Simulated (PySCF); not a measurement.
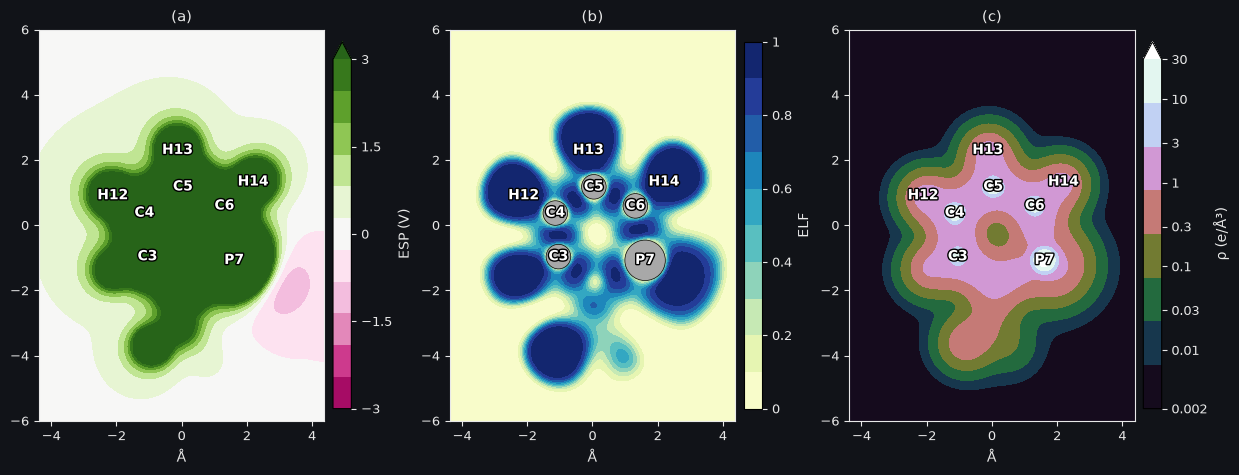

Figure 1: C6H7P. (a) electrostatic potential; (b) electron localisation function; (c) total electron density on the plane of atoms C5, C4 and H12. Grey discs cover the atomic cores in the ELF map.

Geometry: GFN2-xTB, normal-mode sample at 300 K.

Method: PBE0/pcSseg-1, SCF density, gas phase, non-relativistic in PySCF.

```xyz
14

C    -2.2901   -0.3809    0.1529
C    -0.7912   -0.3609   -0.0078
C    -0.2087    0.8592   -0.2693
C     1.0968    1.2033   -0.1844
C     2.0698    0.2194    0.1726
C     1.7524   -1.1476    0.1664
P     0.1452   -1.7488    0.1186
H    -2.8170    0.1637   -0.6328
H    -2.6102    0.2048    1.1078
H    -2.8594   -1.2928    0.2451
H    -0.8163    1.7633   -0.3141
H     1.4430    2.2418   -0.2244
H     3.0932    0.6079    0.4748
H     2.6098   -1.8655    0.4689
```

### Describe what can be read from this map.

The section cuts through C, P and H sites.
C–C (1.35 Å): the density is about 2.2 e/Å³ at the midpoint; the ELF peaks at about 0.95 between the atoms; localised, covalent bonding.
C–H (1.10 Å): the density is about 2 e/Å³ at the midpoint; the ELF climbs to about 1 towards the hydrogen, as it does in any bond to H: a covalent bond by its length.
C–C (1.40 Å): ρ is about 2 e/Å³ halfway; the ELF peaks at about 0.95 between the atoms (localised, covalent bonding).
The ELF also peaks beside P7, away from the bonds: lone-pair regions.
Outside the dense part of the molecule the potential is most negative (−1.1 V) near P7.

Cost: the PBE0/pcSseg-1 NMR shielding run behind this (14 atoms in its input) took 18 s on one thread of Arm Neoverse V2, with a peak memory of 0.82 GiB. The host was shared, so the time is rough.
